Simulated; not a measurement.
A series of calculations on CH$_{10}$B$_{2}$Si$_{3}$

### Relaxation

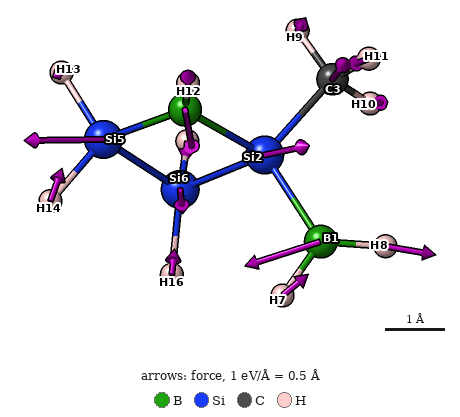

Starting geometry of CH$_{10}$B$_{2}$Si$_{3}$ with the computed forces as purple arrows. The picture is a ball-and-stick view, seen at a tilt.

The run was meant to prepare an end point of a later path (torsion) calculation, from a guessed geometry; whether the relaxed structure still is that end point isn't judged here.

Theory: RKS B3LYP/STO-3G. (no spin polarisation; force threshold 0.015 eV/Å; at most 40 steps)

Is this structure relaxed? If not, where do the atoms go?

It isn't relaxed: the largest force vector, on a Si atom, is 3.29 eV/Å. The final displacements have little in common with the starting forces (cosine between the two patterns 0.11). The atom that moves furthest after the best rigid fit is an H atom (1.17 Å). Largest moves by element: H 1.17 Å, Si 0.44 Å, C 0.37 Å, B 0.34 Å. Among the contacts that change: Si–Si 2.205 → 2.292 Å, Si–Si 2.184 → 2.267 Å, B–Si 2.043 → 1.978 Å, H–Si 1.512 → 1.449 Å. Bond angles that change, for instance: Si–B–Si 87.2° → 100.0°, H–Si–H 120.1° → 107.6°, B–Si–Si 97.9° → 85.5°. Among other motions, torsion angles change about B–Si by about 30°, Si–Si by about 25°. Over 15 accepted moves (16 points after the start) the energy falls by 24.8 kcal/mol. Largest force component: 3 eV/Å at the start, 0.0097 eV/Å at the end. The line search rejected the trial step at point 10 of the run, counted from 0.

Limits of the set-up: STO-3G is a minimal basis, so the numbers are rough.

### Relaxation

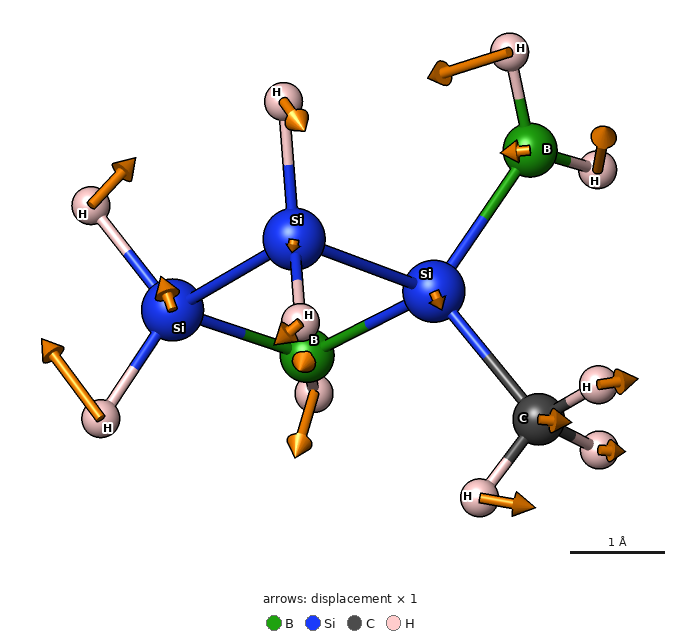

A relaxation of CH10B2Si3. The starting structure is drawn; orange arrows show the displacements, at their true length. The two geometries are superimposed by the best rigid fit.

The picture is a ball-and-stick view, seen at a tilt.

The run was meant to prepare an end point of a later path (torsion) calculation, from a guessed geometry; whether the relaxed structure still is that end point isn't judged here.

The calculation used an electronic-structure code, RKS B3LYP/STO-3G. (no spin polarisation; force threshold 0.015 eV/Å; at most 40 steps)

Q: Which element moves most?

A: Hydrogen: up to 1.22 Å, against 0.43 Å for silicon.

Q: What happened in the run?

A: After 17 accepted moves (20 points after the start) the energy has fallen by 1.158 eV. Largest force component: 2.9 eV/Å at the start, 0.0082 eV/Å at the end. The line search rejected the trial steps at points 5, 13, 15 of the run, counted from 0. The atom that moves furthest after the best rigid fit is an H atom (1.22 Å). By element the largest moves are H 1.22 Å, Si 0.43 Å, C 0.39 Å, B 0.36 Å. Among the contacts that change: Si–Si 2.205 → 2.293 Å, Si–Si 2.184 → 2.267 Å, B–Si 2.043 → 1.977 Å, H–Si 1.512 → 1.449 Å. Among the angles between lasting bonds that change: Si–B–Si 87.2° → 100.0°, H–Si–H 120.1° → 107.6°, B–Si–Si 97.9° → 85.5°. Among other motions, torsion angles change about B–Si by about 30°, Si–Si by about 25°. The run took 100 s on 1 thread of Arm Neoverse V1, with other jobs on the host, peak memory 0.14 GiB.

Limits of the set-up: STO-3G is a minimal basis, so the numbers are rough.

### Path

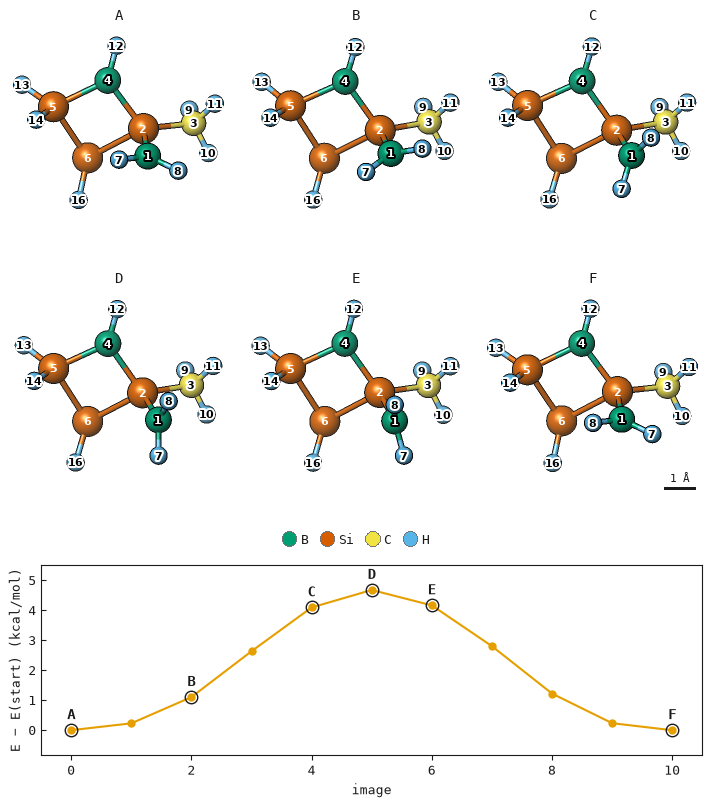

A nudged-elastic-band calculation for CH10B2Si3. Images are numbered from 0 (start) to 10 (end). Frames A to F are images 0, 2, 4, 5, 6, 10. Style: ball-and-stick. Shown from a free direction.

Theory: RKS B3LYP/STO-3G. Set-up: 9 movable images; climbing image; force threshold 0.03 eV/Å; iteration limit 50; starting path by image-dependent pair potential.

**Read off the barrier and say what moves.**

The motion is a rotation about the B–Si bond by about 180°. No bond forms or breaks between the ends. Among the angles between lasting bonds that change up to the highest image: B–Si–Si 104.4° → 114.4°, B–Si–C 114.3° → 106.4°. The two ends have the same energy, and the highest point, image 5, lies 4.68 kcal/mol above the start. The band converged in 18 iterations, with a climbing image at the top. At the top, the vibrational analysis gives one imaginary mode (220i cm⁻¹), as a transition state must have.

Limits of the set-up: STO-3G is a minimal basis, so the numbers are rough.
